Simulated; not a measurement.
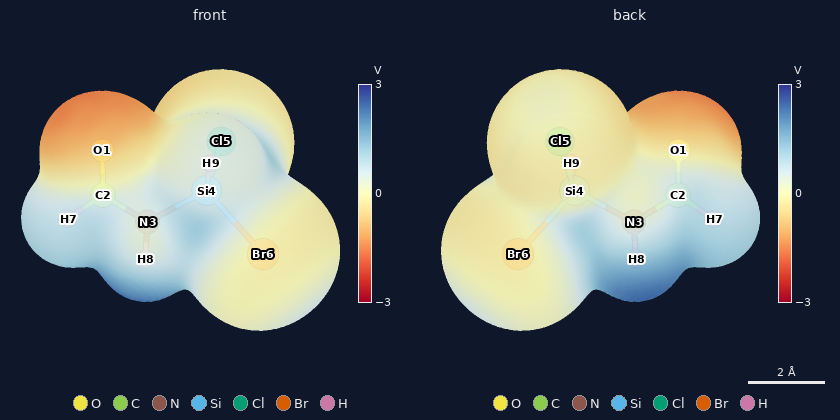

Figure. CH3BrClNOSi (SMILES O=CN[SiH](Cl)Br). The electrostatic potential painted on the density surface at 0.002 e/bohr³, seen from the front and from behind; red is negative and blue positive.

Theory: RKS PBE/def2-SVP.

Input

```
crystal:
  periodic: [false, false, false]
  atoms:
    - { symbol: O, position_ang: [-1.5954, -1.4091, -0.3652] }
    - { symbol: C, position_ang: [-1.0115, -1.0506, 0.6159] }
    - { symbol: "N", position_ang: [0.0117, -0.1863, 0.6626] }
    - { symbol: Si, position_ang: [0.6975, 0.6324, -0.7453] }
    - { symbol: Cl, position_ang: [0.61427, -0.52971, -2.33867] }
    - { symbol: Br, position_ang: [2.84361, 1.04631, -0.21325] }
    - { symbol: H, position_ang: [-1.222, -1.4591, 1.6154] }
    - { symbol: H, position_ang: [0.5558, 0.0422, 1.5339] }
    - { symbol: H, position_ang: [-0.02304, 1.85816, -0.9885] }
basis:
  gaussian: { orbitals: def2-SVP }
hamiltonian:
  xc: pbe
relax:
  f_tol: 0.015
  max_steps: 40
output:
  orbitals: {}
```

Run with:

```sh
dft run input.yaml --threads 2 --pin off --max-ram 3072MiB --backend cpu --events-out ev --progress --plain --runs-dir out
```

The fields are those of the run's last geometry, not of the input's.

Where is the surface potential most negative and most positive?

The most negative region (about −1.5 V, or −35 kcal/mol for a unit charge) lies over O1, the most positive (about +2.4 V, or +55 kcal/mol for a unit charge) over H8. Br6 shows a σ-hole: about +0.6 V, or +14 kcal/mol for a unit charge at the tip opposite its bond, against about 0.0 V on its flanks. O1 is a likely acceptor of a hydrogen bond.

Run time: the PBE/def2-SVP relaxation behind this (9 atoms in its input) took 33 s on 2 threads of Intel Xeon Platinum 8559C (Emerald Rapids), with a peak memory of 0.23 GiB. The host was shared with other jobs. The program was a development build.
